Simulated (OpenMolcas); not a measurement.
## Multiconfigurational calculation for Ni³⁺ complex

System: Ni³⁺ with 6 ligands (OH; octahedron, 2.06 Å), neutralised by 6 outer point charges of +0.5 e, whose field is part of the energies.
Method: state-averaged SS-CASPT2, IPEA shift 0.25, sigma2 shift 0.3 hartree, closed shells 3s 3p of the metal and the valence shells of the ligands correlated, active space 7 electrons in the shell 3d, basis ANO-RCC-VTZP on the metal and ANO-RCC-VDZP on the ligands, DKH2 scalar Hamiltonian, spin-orbit coupling by RASSI with atomic mean-field integrals (OpenMolcas).

Input:
```
&GATEWAY
Coord
13

Ni 0.0 0.0 0.0
O 2.060000 0.000000 0.000000
H 2.469940 0.879119 0.000000
O 0.000000 2.060000 0.000000
H 0.000000 2.469940 0.879119
O -2.060000 0.000000 0.000000
H -2.469940 -0.879119 0.000000
O 0.000000 -2.060000 0.000000
H 0.000000 -2.469940 -0.879119
O 0.000000 0.000000 2.060000
H 0.879119 0.000000 2.469940
O 0.000000 0.000000 -2.060000
H -0.879119 0.000000 -2.469940
Basis=Ni.ANO-RCC-VTZP,H.ANO-RCC-VDZP,O.ANO-RCC-VDZP
Group=XYZ
NoMove
AngMom=0.0 0.0 0.0
AMFI
RICD
XField
3 Angstrom 0
5.260000 0.000000 0.000000 0.500000
0.000000 5.260000 0.000000 0.500000
0.000000 0.000000 5.260000 0.500000
&SEWARD
&RASSCF
FileOrb=start.orb
Symmetry=1
Spin=4
nActEl=7 0 0
Inactive=18 21
Ras2=5 0
CIRoot=10 10 1
SDav=10
CIMx=300
Iter=150 100
PrWF=0.3
OrbListing=Nothing
MaxOrb=0
LevShft=1.0
>>> COPY $Project.JobIph JOB001
&RASSCF
FileOrb=start.orb
Symmetry=1
Spin=2
nActEl=7 0 0
Inactive=18 21
Ras2=5 0
CIRoot=40 40 1
SDav=40
CIMx=300
Iter=150 100
PrWF=0.3
OrbListing=Nothing
MaxOrb=0
LevShft=1.0
>>> COPY $Project.JobIph JOB002
&RASSI
NrOfJobIphs=2 10 40
1 2 3 4 5 6 7 8 9 10
1 2 3 4 5 6 7 8 9 10 11 12 13 14 15 16 17 18 19 20 21 22 23 24 25 26 27
28 29 30 31 32 33 34 35 36 37 38 39 40
IphNames
JOB001
JOB002
EJob
SpinOrbit
DIPRint=1.0
SOCoupling=1000.0
Subsets=2
Property=9
'ANGMOM' 1 'ANGMOM' 2 'ANGMOM' 3 'MLTPL  1' 1 'MLTPL  1' 2 'MLTPL  1' 3
'AMFI' 1 'AMFI' 2 'AMFI' 3
SOProperty=3
'ANGMOM' 1 'ANGMOM' 2 'ANGMOM' 3
>>> COPY JOB001 $Project.JobIph
&CASPT2
Multistate=10 1 2 3 4 5 6 7 8 9 10
NoMult
Frozen=5 6
IPEA=0.25
Sig2=0.3
MaxIter=60
WThr=0.0 0.3 0.05
PrWF=0.5
NoMix
>>> COPY JOB002 $Project.JobIph
&CASPT2
Multistate=40 1 2 3 4 5 6 7 8 9 10 11 12 13 14 15 16 17 18 19 20 21 22
23 24 25 26 27 28 29 30 31 32 33 34 35 36 37 38 39 40
NoMult
Frozen=5 6
IPEA=0.25
Sig2=0.3
MaxIter=60
WThr=0.0 0.3 0.05
PrWF=0.5
NoMix
```

The file start.orb holds starting orbitals from an earlier step. A driver script formed the levels outside the program, from RASSI's spin-orbit matrix and the CASPT2 energies (for multi-state variants, the effective Hamiltonian), averaged over the components of each term or state. The log and the time are those of the CASPT2 step.

Hardware: 1 thread of Arm Neoverse V2, 24 GiB of memory available, shared host.

Command:
```bash
OMP_NUM_THREADS=1 MOLCAS_MEM=2457 MOLCAS_PROJECT=a pymolcas a.inp > a.log  # once for each step of the input, in one work folder
```

Log (extracts):
```
--- CASPT2 ---
Orbital specifications:
      -----------------------

      Symmetry species                           1   2
                                                ag  au
      Frozen orbitals                            5   6
      Inactive orbitals                         13  15
      Active orbitals                            5   0
      Secondary orbitals                        64  65
      Deleted orbitals                           0   0
      Number of basis functions                 87  86
Type of calculation                        SS-CASPT2
      Fock operator                              state-specific
      IPEA shift                                 0.25
      Real shift                                 0.00
      Imaginary shift                            0.00
      Sigma^2 regularizer                        0.30
      The input orbitals will be transformed to quasi-canonical
Reference energy:       -1972.7327967551
      E2 (Non-variational):      -1.9976920550
      Shift correction:          -0.0002890946
      E2 (Variational):          -1.9979811496
      Total energy:           -1974.7307779047
      Residual norm:              0.0000005851
      Reference weight:           0.66158
      Contributions to the CASPT2 correlation energy
      Active & Virtual Only:         -0.1825183307
      One Inactive Excited:          -0.3482825198
      Two Inactive Excited:          -1.4668912045
Reference energy:       -1972.7327967551
      E2 (Non-variational):      -1.9976952485
      Shift correction:          -0.0002995990
      E2 (Variational):          -1.9979948475
      Total energy:           -1974.7307916026
      Residual norm:              0.0000005907
      Reference weight:           0.66157
      Contributions to the CASPT2 correlation energy
      Active & Virtual Only:         -0.1825185106
      One Inactive Excited:          -0.3482816033
      Two Inactive Excited:          -1.4668951346
::    CASPT2 Root  1     Total energy:  -1974.73077790
::    CASPT2 Root  2     Total energy:  -1974.73079160
::    CASPT2 Root  3     Total energy:  -1974.72862928
::    CASPT2 Root  4     Total energy:  -1974.68201014
::    CASPT2 Root  5     Total energy:  -1974.68136846
::    CASPT2 Root  6     Total energy:  -1974.68137425
::    CASPT2 Root  7     Total energy:  -1974.61542707
::    CASPT2 Root  8     Total energy:  -1974.61944616
::    CASPT2 Root  9     Total energy:  -1974.61665306
::    CASPT2 Root 10     Total energy:  -1974.61658318
--- CASPT2 ---
Orbital specifications:
      -----------------------

      Symmetry species                           1   2
                                                ag  au
      Frozen orbitals                            5   6
      Inactive orbitals                         13  15
      Active orbitals                            5   0
      Secondary orbitals                        64  65
      Deleted orbitals                           0   0
      Number of basis functions                 87  86
Type of calculation                        SS-CASPT2
      Fock operator                              state-specific
      IPEA shift                                 0.25
      Real shift                                 0.00
      Imaginary shift                            0.00
      Sigma^2 regularizer                        0.30
      The input orbitals will be transformed to quasi-canonical
Reference energy:       -1972.6639219665
      E2 (Non-variational):      -2.0635365996
      Shift correction:          -0.0008903228
      E2 (Variational):          -2.0644269224
      Total energy:           -1974.7283488889
      Residual norm:              0.0000003304
      Reference weight:           0.64981
      Contributions to the CASPT2 correlation energy
      Active & Virtual Only:         -0.1869751560
      One Inactive Excited:          -0.3773326632
      Two Inactive Excited:          -1.4992287804
Reference energy:       -1972.6639219665
      E2 (Non-variational):      -2.0634974413
      Shift correction:          -0.0008830179
      E2 (Variational):          -2.0643804592
      Total energy:           -1974.7283024257
      Residual norm:              0.0000003312
      Reference weight:           0.64982
      Contributions to the CASPT2 correlation energy
      Active & Virtual Only:         -0.1869707939
      One Inactive Excited:          -0.3772899425
      Two Inactive Excited:          -1.4992367049
::    CASPT2 Root  1     Total energy:  -1974.72834889
::    CASPT2 Root  2     Total energy:  -1974.72830243
::    CASPT2 Root  3     Total energy:  -1974.68779816
::    CASPT2 Root  4     Total energy:  -1974.68592662
::    CASPT2 Root  5     Total energy:  -1974.68664271
::    CASPT2 Root  6     Total energy:  -1974.68323795
::    CASPT2 Root  7     Total energy:  -1974.68337623
::    CASPT2 Root  8     Total energy:  -1974.68147494
::    CASPT2 Root  9     Total energy:  -1974.66660124
::    CASPT2 Root 10     Total energy:  -1974.66753626
::    CASPT2 Root 11     Total energy:  -1974.66478512
::    CASPT2 Root 12     Total energy:  -1974.61966376
::    CASPT2 Root 13     Total energy:  -1974.62682835
::    CASPT2 Root 14     Total energy:  -1974.62863536
::    CASPT2 Root 15     Total energy:  -1974.62305863
::    CASPT2 Root 16     Total energy:  -1974.60259282
::    CASPT2 Root 17     Total energy:  -1974.60118598
::    CASPT2 Root 18     Total energy:  -1974.60139776
::    CASPT2 Root 19     Total energy:  -1974.58871155
::    CASPT2 Root 20     Total energy:  -1974.59047424
::    CASPT2 Root 21     Total energy:  -1974.57249482
::    CASPT2 Root 22     Total energy:  -1974.57277918
::    CASPT2 Root 23     Total energy:  -1974.57116595
::    CASPT2 Root 24     Total energy:  -1974.56353977
::    CASPT2 Root 25     Total energy:  -1974.55484554
::    CASPT2 Root 26     Total energy:  -1974.55510543
::    CASPT2 Root 27     Total energy:  -1974.54068072
::    CASPT2 Root 28     Total energy:  -1974.54062402
::    CASPT2 Root 29     Total energy:  -1974.56820857
::    CASPT2 Root 30     Total energy:  -1974.56779511
```

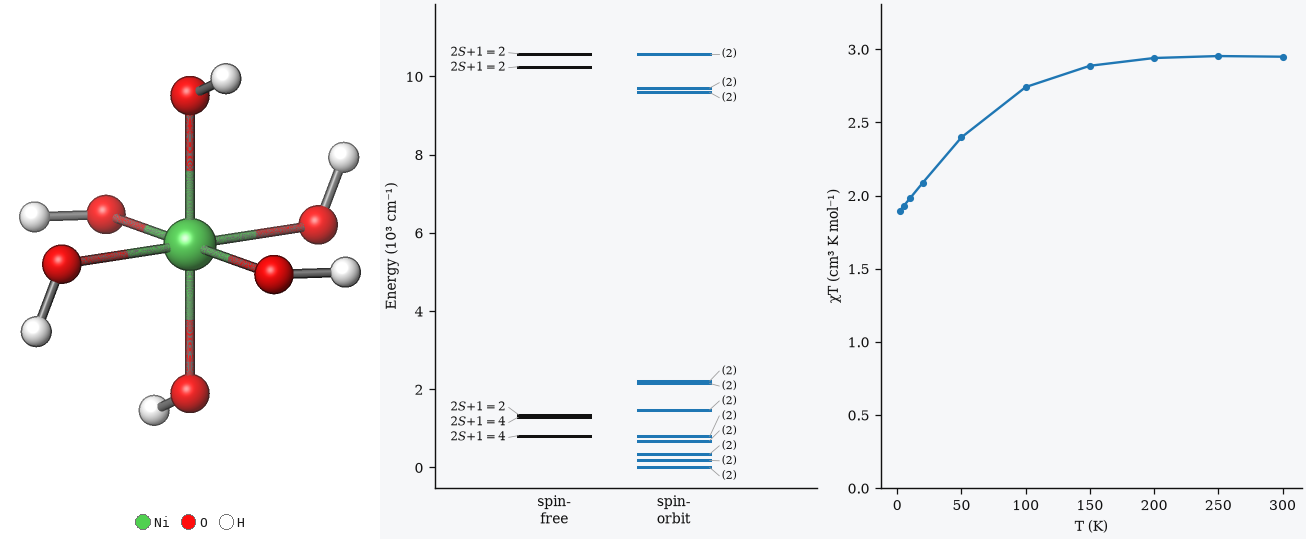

*Ni³⁺ (3d⁷) with 6 ligands, OH⁻, at 2.06 Å (arrangement: octahedron, Ci), neutralised by outer point charges of +0.5 e, and its levels and susceptibility. Labels give the representation in O, Td, D4 or D3 as the site allows (double group for half-integer spin) where it could be assigned and, in brackets, the degeneracy; spin-free states, where drawn, share the zero of the spin-orbit levels. Powder susceptibility by Van Vleck's formula.*

The ground level is a Kramers doublet, 100 % from states of spin multiplicity 4. Its principal g values are 3.63, 3.63 and 5.80. The next level lies at 179 cm⁻¹. χT is 1.90 cm³ K mol⁻¹ at 2 K and 2.95 at 300 K, an effective moment of 4.86 μB.

Key numbers:

- outcome: converged; degenerate states are split by up to 397 cm⁻¹
- energy of the lowest spin-free term: −1974.73078 hartree
- energy of the lowest spin-orbit level: −1974.73450 hartree
- CASPT2 correlation energy: −1.9980 hartree
- largest spread among components of a term: 396.6 cm⁻¹
- lowest reference weight: 0.645
- wall time: 5.7 min
- peak memory: 0.19 GiB

Notes:

The components of ² (unassigned), which symmetry makes degenerate, are split by 397 cm⁻¹ in CASPT2, and those of 8 more by over 50 cm⁻¹. This is an artefact; the levels of such states rest on averages and are uncertain by about as much. Caveats: orbital doublet at a regular site, Jahn-Teller distortion not allowed for; small active space favours high spin, ground spin may be wrong; with a single d shell and no ligand orbitals active, the ligand field and the g values of a late 3d ion can be well off; distances are set from ionic radii, not optimised.
